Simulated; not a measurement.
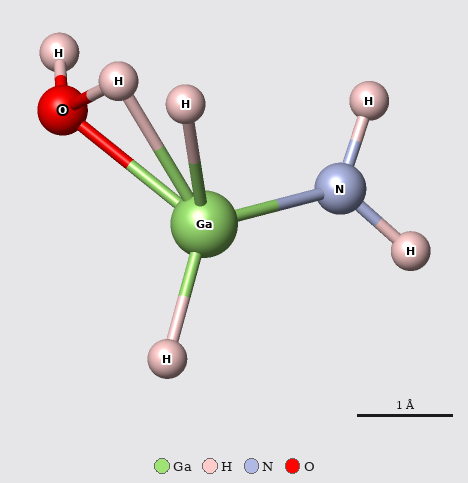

*The starting structure (ball-and-stick view, seen at a tilt). Sticks mark near contacts.*

Bond lengths as drawn: Ga–H 1.56 to 1.89 Å, Ga–N 1.82 Å, Ga–O 1.95 Å, H–N 1.00 Å and H–O 0.95 to 1.25 Å.

Molecular dynamics of GaNH$_{6}$O (part 1 of 3)

System: GaNH$_{6}$O.
Method: RHF/def2-SVP.

It belongs to a series of runs on one base structure; here: dynamics from the highest image of the converged band.

## Log
```
Engine: dft, x86_64-unknown-linux-gnu
Functional definition: HF
  exchange = exact_x
  correlation = 0
971 factors; integrals over basis functions are off by at most 4.7e-4 eV
mean field evaluation 1: about -55933.2613 eV, gradient 4.4e1 eV
mean field evaluation 2: about -55933.3036 eV, gradient 4.4e1 eV
mean field evaluation 4: about -55937.2540 eV, gradient 2.8e0 eV
mean field evaluation 8: about -55937.2864 eV, gradient 1.2e-4 eV
mean field -55937.28640593 eV, -2055.6573597634 hartree, gradient 1.2e-5 eV, S^2 0.000000; 0 other end points of the search recorded, 0 dependent functions left out
the calculation of the forces begins
reference -55937.28640593 eV, -2055.6573597634 hartree; 26, 26 occupied and 64, 64 virtual orbitals, 971 factors
md step     0: t =     0.00 fs  T =   100.0 K  F+E_penalty+E_count = -55937.28640593 eV  E_kin = 0.090482 eV  conserved = -55937.19592393 eV  (33 SCF iters)
these checks for a lower state are left out or cut short: starts, cluster_reference, orbital_swaps, neighbouring_geometries, increment
971 factors; integrals over basis functions are off by at most 4.8e-4 eV
mean field evaluation 16: about -55937.2837 eV, gradient 1.9e-5 eV
mean field -55937.28374581 eV, -2055.6572620058 hartree, gradient 2.1e-5 eV, S^2 0.000000; 0 other end points of the search recorded, 0 dependent functions left out
the calculation of the forces begins
reference -55937.28374581 eV, -2055.6572620058 hartree; 26, 26 occupied and 64, 64 virtual orbitals, 971 factors
md step     1: t =     0.50 fs  T =    97.1 K  F+E_penalty+E_count = -55937.28374581 eV  E_kin = 0.087860 eV  conserved = -55937.19588600 eV  (26 SCF iters)
[... from here on the SCF iterations and repeated set-up lines of each step are left out, up to the last step ...]
md step     2: t =     1.00 fs  T =    89.8 K  F+E_penalty+E_count = -55937.27706884 eV  E_kin = 0.081281 eV  conserved = -55937.19578773 eV  (26 SCF iters)
md step     3: t =     1.50 fs  T =    79.9 K  F+E_penalty+E_count = -55937.26791842 eV  E_kin = 0.072252 eV  conserved = -55937.19566640 eV  (27 SCF iters)
md step     4: t =     2.00 fs  T =    69.2 K  F+E_penalty+E_count = -55937.25820476 eV  E_kin = 0.062643 eV  conserved = -55937.19556194 eV  (26 SCF iters)
md step     5: t =     2.50 fs  T =    59.8 K  F+E_penalty+E_count = -55937.24957976 eV  E_kin = 0.054078 eV  conserved = -55937.19550148 eV  (26 SCF iters)
md step     6: t =     3.00 fs  T =    52.5 K  F+E_penalty+E_count = -55937.24300462 eV  E_kin = 0.047513 eV  conserved = -55937.19549192 eV  (27 SCF iters)
md step     7: t =     3.50 fs  T =    47.7 K  F+E_penalty+E_count = -55937.23864474 eV  E_kin = 0.043126 eV  conserved = -55937.19551858 eV  (27 SCF iters)
md step     8: t =     4.00 fs  T =    44.8 K  F+E_penalty+E_count = -55937.23610492 eV  E_kin = 0.040553 eV  conserved = -55937.19555144 eV  (27 SCF iters)
md step     9: t =     4.50 fs  T =    43.5 K  F+E_penalty+E_count = -55937.23489245 eV  E_kin = 0.039332 eV  conserved = -55937.19556038 eV  (27 SCF iters)
md step    10: t =     5.00 fs  T =    43.5 K  F+E_penalty+E_count = -55937.23488505 eV  E_kin = 0.039355 eV  conserved = -55937.19553015 eV  (27 SCF iters)
md step    11: t =     5.50 fs  T =    45.4 K  F+E_penalty+E_count = -55937.23655923 eV  E_kin = 0.041088 eV  conserved = -55937.19547101 eV  (28 SCF iters)
md step    12: t =     6.00 fs  T =    50.2 K  F+E_penalty+E_count = -55937.24082434 eV  E_kin = 0.045410 eV  conserved = -55937.19541482 eV  (28 SCF iters)
md step    13: t =     6.50 fs  T =    58.7 K  F+E_penalty+E_count = -55937.24853203 eV  E_kin = 0.053137 eV  conserved = -55937.19539480 eV  (27 SCF iters)
md step    14: t =     7.00 fs  T =    71.3 K  F+E_penalty+E_count = -55937.25997121 eV  E_kin = 0.064550 eV  conserved = -55937.19542098 eV  (27 SCF iters)
md step    15: t =     7.50 fs  T =    87.6 K  F+E_penalty+E_count = -55937.27472625 eV  E_kin = 0.079259 eV  conserved = -55937.19546695 eV  (27 SCF iters)
md step    16: t =     8.00 fs  T =   106.8 K  F+E_penalty+E_count = -55937.29208357 eV  E_kin = 0.096602 eV  conserved = -55937.19548183 eV  (33 SCF iters)
md step    17: t =     8.50 fs  T =   128.6 K  F+E_penalty+E_count = -55937.31181658 eV  E_kin = 0.116399 eV  conserved = -55937.19541716 eV  (32 SCF iters)
md step    18: t =     9.00 fs  T =   154.4 K  F+E_penalty+E_count = -55937.33494413 eV  E_kin = 0.139692 eV  conserved = -55937.19525243 eV  (32 SCF iters)
md step    19: t =     9.50 fs  T =   186.8 K  F+E_penalty+E_count = -55937.36406980 eV  E_kin = 0.169060 eV  conserved = -55937.19500953 eV  (32 SCF iters)
md step    20: t =    10.00 fs  T =   230.2 K  F+E_penalty+E_count = -55937.40308230 eV  E_kin = 0.208325 eV  conserved = -55937.19475775 eV  (32 SCF iters)
md step    21: t =    10.50 fs  T =   289.0 K  F+E_penalty+E_count = -55937.45613949 eV  E_kin = 0.261519 eV  conserved = -55937.19462038 eV  (32 SCF iters)
md step    22: t =    11.00 fs  T =   365.9 K  F+E_penalty+E_count = -55937.52586119 eV  E_kin = 0.331079 eV  conserved = -55937.19478268 eV  (34 SCF iters)
md step    23: t =    11.50 fs  T =   458.9 K  F+E_penalty+E_count = -55937.61067196 eV  E_kin = 0.415200 eV  conserved = -55937.19547173 eV  (31 SCF iters)
md step    24: t =    12.00 fs  T =   558.0 K  F+E_penalty+E_count = -55937.70170509 eV  E_kin = 0.504874 eV  conserved = -55937.19683096 eV  (31 SCF iters)
md step    25: t =    12.50 fs  T =   643.9 K  F+E_penalty+E_count = -55937.78124839 eV  E_kin = 0.582642 eV  conserved = -55937.19860611 eV  (31 SCF iters)
md step    26: t =    13.00 fs  T =   693.5 K  F+E_penalty+E_count = -55937.82726891 eV  E_kin = 0.627500 eV  conserved = -55937.19976903 eV  (31 SCF iters)
md step    27: t =    13.50 fs  T =   696.1 K  F+E_penalty+E_count = -55937.82862912 eV  E_kin = 0.629814 eV  conserved = -55937.19881519 eV  (32 SCF iters)
md step    28: t =    14.00 fs  T =   673.4 K  F+E_penalty+E_count = -55937.80493704 eV  E_kin = 0.609298 eV  conserved = -55937.19563943 eV  (32 SCF iters)
md step    29: t =    14.50 fs  T =   675.6 K  F+E_penalty+E_count = -55937.80453054 eV  E_kin = 0.611314 eV  conserved = -55937.19321630 eV  (31 SCF iters)
md step    30: t =    15.00 fs  T =   737.5 K  F+E_penalty+E_count = -55937.86191087 eV  E_kin = 0.667318 eV  conserved = -55937.19459264 eV  (31 SCF iters)
md step    31: t =    15.50 fs  T =   839.0 K  F+E_penalty+E_count = -55937.95740006 eV  E_kin = 0.759110 eV  conserved = -55937.19829039 eV  (31 SCF iters)
md step    32: t =    16.00 fs  T =   924.5 K  F+E_penalty+E_count = -55938.03707689 eV  E_kin = 0.836461 eV  conserved = -55937.20061543 eV  (31 SCF iters)
md step    33: t =    16.50 fs  T =   954.7 K  F+E_penalty+E_count = -55938.06420177 eV  E_kin = 0.863872 eV  conserved = -55937.20033004 eV  (32 SCF iters)
md step    34: t =    17.00 fs  T =   929.9 K  F+E_penalty+E_count = -55938.03988191 eV  E_kin = 0.841354 eV  conserved = -55937.19852805 eV  (31 SCF iters)
md step    35: t =    17.50 fs  T =   876.6 K  F+E_penalty+E_count = -55937.98965640 eV  E_kin = 0.793138 eV  conserved = -55937.19651825 eV  (31 SCF iters)
md step    36: t =    18.00 fs  T =   828.0 K  F+E_penalty+E_count = -55937.94412442 eV  E_kin = 0.749146 eV  conserved = -55937.19497836 eV  (31 SCF iters)
md step    37: t =    18.50 fs  T =   810.6 K  F+E_penalty+E_count = -55937.92760924 eV  E_kin = 0.733487 eV  conserved = -55937.19412213 eV  (32 SCF iters)
md step    38: t =    19.00 fs  T =   839.8 K  F+E_penalty+E_count = -55937.95388842 eV  E_kin = 0.759887 eV  conserved = -55937.19400143 eV  (32 SCF iters)
md step    39: t =    19.50 fs  T =   917.5 K  F+E_penalty+E_count = -55938.02483267 eV  E_kin = 0.830165 eV  conserved = -55937.19466810 eV  (31 SCF iters)
md step    40: t =    20.00 fs  T =  1031.6 K  F+E_penalty+E_count = -55938.12956586 eV  E_kin = 0.933395 eV  conserved = -55937.19617120 eV  (32 SCF iters)
md step    41: t =    20.50 fs  T =  1155.9 K  F+E_penalty+E_count = -55938.24423419 eV  E_kin = 1.045854 eV  conserved = -55937.19838018 eV  (31 SCF iters)
md step    42: t =    21.00 fs  T =  1253.9 K  F+E_penalty+E_count = -55938.33517054 eV  E_kin = 1.134567 eV  conserved = -55937.20060347 eV  (31 SCF iters)
md step    43: t =    21.50 fs  T =  1292.6 K  F+E_penalty+E_count = -55938.37083254 eV  E_kin = 1.169549 eV  conserved = -55937.20128394 eV  (31 SCF iters)
md step    44: t =    22.00 fs  T =  1267.1 K  F+E_penalty+E_count = -55938.34532529 eV  E_kin = 1.146488 eV  conserved = -55937.19883719 eV  (34 SCF iters)
md step    45: t =    22.50 fs  T =  1220.4 K  F+E_penalty+E_count = -55938.29859377 eV  E_kin = 1.104208 eV  conserved = -55937.19438557 eV  (31 SCF iters)
md step    46: t =    23.00 fs  T =  1219.4 K  F+E_penalty+E_count = -55938.29595255 eV  E_kin = 1.103383 eV  conserved = -55937.19257003 eV  (31 SCF iters)
md step    47: t =    23.50 fs  T =  1290.0 K  F+E_penalty+E_count = -55938.36290816 eV  E_kin = 1.167203 eV  conserved = -55937.19570520 eV  (31 SCF iters)
md step    48: t =    24.00 fs  T =  1386.3 K  F+E_penalty+E_count = -55938.45443951 eV  E_kin = 1.254393 eV  conserved = -55937.20004684 eV  (31 SCF iters)
md step    49: t =    24.50 fs  T =  1440.9 K  F+E_penalty+E_count = -55938.50538298 eV  E_kin = 1.303778 eV  conserved = -55937.20160540 eV  (31 SCF iters)
md step    50: t =    25.00 fs  T =  1423.4 K  F+E_penalty+E_count = -55938.48826789 eV  E_kin = 1.287957 eV  conserved = -55937.20031075 eV  (32 SCF iters)
md step    51: t =    25.50 fs  T =  1349.3 K  F+E_penalty+E_count = -55938.41884139 eV  E_kin = 1.220896 eV  conserved = -55937.19794497 eV  (31 SCF iters)
md step    52: t =    26.00 fs  T =  1255.5 K  F+E_penalty+E_count = -55938.33177287 eV  E_kin = 1.135959 eV  conserved = -55937.19581426 eV  (32 SCF iters)
md step    53: t =    26.50 fs  T =  1177.8 K  F+E_penalty+E_count = -55938.26013720 eV  E_kin = 1.065729 eV  conserved = -55937.19440795 eV  (33 SCF iters)
md step    54: t =    27.00 fs  T =  1141.3 K  F+E_penalty+E_count = -55938.22646471 eV  E_kin = 1.032650 eV  conserved = -55937.19381425 eV  (33 SCF iters)
md step    55: t =    27.50 fs  T =  1156.4 K  F+E_penalty+E_count = -55938.24036138 eV  E_kin = 1.046306 eV  conserved = -55937.19405509 eV  (34 SCF iters)
md step    56: t =    28.00 fs  T =  1218.6 K  F+E_penalty+E_count = -55938.29781810 eV  E_kin = 1.102634 eV  conserved = -55937.19518385 eV  (33 SCF iters)
md step    57: t =    28.50 fs  T =  1308.0 K  F+E_penalty+E_count = -55938.38068357 eV  E_kin = 1.183518 eV  conserved = -55937.19716544 eV  (33 SCF iters)
md step    58: t =    29.00 fs  T =  1391.0 K  F+E_penalty+E_count = -55938.45816249 eV  E_kin = 1.258635 eV  conserved = -55937.19952725 eV  (33 SCF iters)
md step    59: t =    29.50 fs  T =  1430.7 K  F+E_penalty+E_count = -55938.49546524 eV  E_kin = 1.294534 eV  conserved = -55937.20093107 eV  (33 SCF iters)
md step    60: t =    30.00 fs  T =  1409.3 K  F+E_penalty+E_count = -55938.47472657 eV  E_kin = 1.275189 eV  conserved = -55937.19953722 eV  (33 SCF iters)
md step    61: t =    30.50 fs  T =  1353.6 K  F+E_penalty+E_count = -55938.42013787 eV  E_kin = 1.224754 eV  conserved = -55937.19538376 eV  (33 SCF iters)
md step    62: t =    31.00 fs  T =  1326.8 K  F+E_penalty+E_count = -55938.39303312 eV  E_kin = 1.200549 eV  conserved = -55937.19248420 eV  (32 SCF iters)
md step    63: t =    31.50 fs  T =  1370.2 K  F+E_penalty+E_count = -55938.43432902 eV  E_kin = 1.239805 eV  conserved = -55937.19452401 eV  (35 SCF iters)
md step    64: t =    32.00 fs  T =  1454.8 K  F+E_penalty+E_count = -55938.51541600 eV  E_kin = 1.316362 eV  conserved = -55937.19905441 eV  (36 SCF iters)
md step    65: t =    32.50 fs  T =  1513.0 K  F+E_penalty+E_count = -55938.57044415 eV  E_kin = 1.368978 eV  conserved = -55937.20146571 eV  (34 SCF iters)
md step    66: t =    33.00 fs  T =  1502.9 K  F+E_penalty+E_count = -55938.56062833 eV  E_kin = 1.359841 eV  conserved = -55937.20078692 eV  (35 SCF iters)
md step    67: t =    33.50 fs  T =  1429.8 K  F+E_penalty+E_count = -55938.49240211 eV  E_kin = 1.293749 eV  conserved = -55937.19865262 eV  (36 SCF iters)
md step    68: t =    34.00 fs  T =  1326.1 K  F+E_penalty+E_count = -55938.39643157 eV  E_kin = 1.199884 eV  conserved = -55937.19654770 eV  (35 SCF iters)
md step    69: t =    34.50 fs  T =  1226.9 K  F+E_penalty+E_count = -55938.30515866 eV  E_kin = 1.110088 eV  conserved = -55937.19507058 eV  (36 SCF iters)
md step    70: t =    35.00 fs  T =  1158.2 K  F+E_penalty+E_count = -55938.24230135 eV  E_kin = 1.047984 eV  conserved = -55937.19431745 eV  (36 SCF iters)
md step    71: t =    35.50 fs  T =  1133.9 K  F+E_penalty+E_count = -55938.22025468 eV  E_kin = 1.025968 eV  conserved = -55937.19428677 eV  (36 SCF iters)
md step    72: t =    36.00 fs  T =  1154.5 K  F+E_penalty+E_count = -55938.23962527 eV  E_kin = 1.044587 eV  conserved = -55937.19503822 eV  (35 SCF iters)
md step    73: t =    36.50 fs  T =  1206.6 K  F+E_penalty+E_count = -55938.28843669 eV  E_kin = 1.091800 eV  conserved = -55937.19663692 eV  (35 SCF iters)
md step    74: t =    37.00 fs  T =  1263.3 K  F+E_penalty+E_count = -55938.34191348 eV  E_kin = 1.143033 eV  conserved = -55937.19888034 eV  (35 SCF iters)
md step    75: t =    37.50 fs  T =  1288.9 K  F+E_penalty+E_count = -55938.36707454 eV  E_kin = 1.166254 eV  conserved = -55937.20082037 eV  (33 SCF iters)
md step    76: t =    38.00 fs  T =  1257.8 K  F+E_penalty+E_count = -55938.33863972 eV  E_kin = 1.138050 eV  conserved = -55937.20058997 eV  (33 SCF iters)
md step    77: t =    38.50 fs  T =  1181.8 K  F+E_penalty+E_count = -55938.26629053 eV  E_kin = 1.069341 eV  conserved = -55937.19694970 eV  (33 SCF iters)
md step    78: t =    39.00 fs  T =  1122.5 K  F+E_penalty+E_count = -55938.20813118 eV  E_kin = 1.015627 eV  conserved = -55937.19250399 eV  (33 SCF iters)
md step    79: t =    39.50 fs  T =  1145.5 K  F+E_penalty+E_count = -55938.22901245 eV  E_kin = 1.036468 eV  conserved = -55937.19254439 eV  (33 SCF iters)
md step    80: t =    40.00 fs  T =  1249.1 K  F+E_penalty+E_count = -55938.32754161 eV  E_kin = 1.130182 eV  conserved = -55937.19736001 eV  (33 SCF iters)
md step    81: t =    40.50 fs  T =  1360.4 K  F+E_penalty+E_count = -55938.43256036 eV  E_kin = 1.230933 eV  conserved = -55937.20162756 eV  (33 SCF iters)
md step    82: t =    41.00 fs  T =  1408.3 K  F+E_penalty+E_count = -55938.47644312 eV  E_kin = 1.274228 eV  conserved = -55937.20221478 eV  (33 SCF iters)
md step    83: t =    41.50 fs  T =  1374.4 K  F+E_penalty+E_count = -55938.44378665 eV  E_kin = 1.243599 eV  conserved = -55937.20018747 eV  (33 SCF iters)
md step    84: t =    42.00 fs  T =  1285.6 K  F+E_penalty+E_count = -55938.36082496 eV  E_kin = 1.163251 eV  conserved = -55937.19757370 eV  (33 SCF iters)
md step    85: t =    42.50 fs  T =  1183.3 K  F+E_penalty+E_count = -55938.26615475 eV  E_kin = 1.070648 eV  conserved = -55937.19550724 eV  (33 SCF iters)
md step    86: t =    43.00 fs  T =  1102.7 K  F+E_penalty+E_count = -55938.19202316 eV  E_kin = 0.997716 eV  conserved = -55937.19430761 eV  (32 SCF iters)
md step    87: t =    43.50 fs  T =  1065.2 K  F+E_penalty+E_count = -55938.15776404 eV  E_kin = 0.963772 eV  conserved = -55937.19399213 eV  (32 SCF iters)
md step    88: t =    44.00 fs  T =  1076.5 K  F+E_penalty+E_count = -55938.16859257 eV  E_kin = 0.974021 eV  conserved = -55937.19457155 eV  (33 SCF iters)
md step    89: t =    44.50 fs  T =  1126.4 K  F+E_penalty+E_count = -55938.21524852 eV  E_kin = 1.019159 eV  conserved = -55937.19608989 eV  (33 SCF iters)
md step    90: t =    45.00 fs  T =  1188.7 K  F+E_penalty+E_count = -55938.27395014 eV  E_kin = 1.075559 eV  conserved = -55937.19839086 eV  (33 SCF iters)
md step    91: t =    45.50 fs  T =  1226.3 K  F+E_penalty+E_count = -55938.31021971 eV  E_kin = 1.109594 eV  conserved = -55937.20062554 eV  (34 SCF iters)
md step    92: t =    46.00 fs  T =  1207.5 K  F+E_penalty+E_count = -55938.29347673 eV  E_kin = 1.092559 eV  conserved = -55937.20091787 eV  (33 SCF iters)
md step    93: t =    46.50 fs  T =  1135.4 K  F+E_penalty+E_count = -55938.22498105 eV  E_kin = 1.027344 eV  conserved = -55937.19763670 eV  (34 SCF iters)
md step    94: t =    47.00 fs  T =  1066.1 K  F+E_penalty+E_count = -55938.15746116 eV  E_kin = 0.964650 eV  conserved = -55937.19281094 eV  (32 SCF iters)
md step    95: t =    47.50 fs  T =  1071.3 K  F+E_penalty+E_count = -55938.16127312 eV  E_kin = 0.969298 eV  conserved = -55937.19197532 eV  (33 SCF iters)
md step    96: t =    48.00 fs  T =  1162.1 K  F+E_penalty+E_count = -55938.24789865 eV  E_kin = 1.051528 eV  conserved = -55937.19637053 eV  (33 SCF iters)
```

Cost: the run behind this (9 atoms in its input) took 7 min of wall time on one thread of AMD EPYC 7R43 (Zen 3), with a peak memory of 0.19 GiB. Launch command: `dft run input.yaml --threads 1 --pin off --max-ram 2048MiB --backend cpu --events-out ev --progress --plain --runs-dir out`. The host was shared, so the time is rough. The program was a development build.
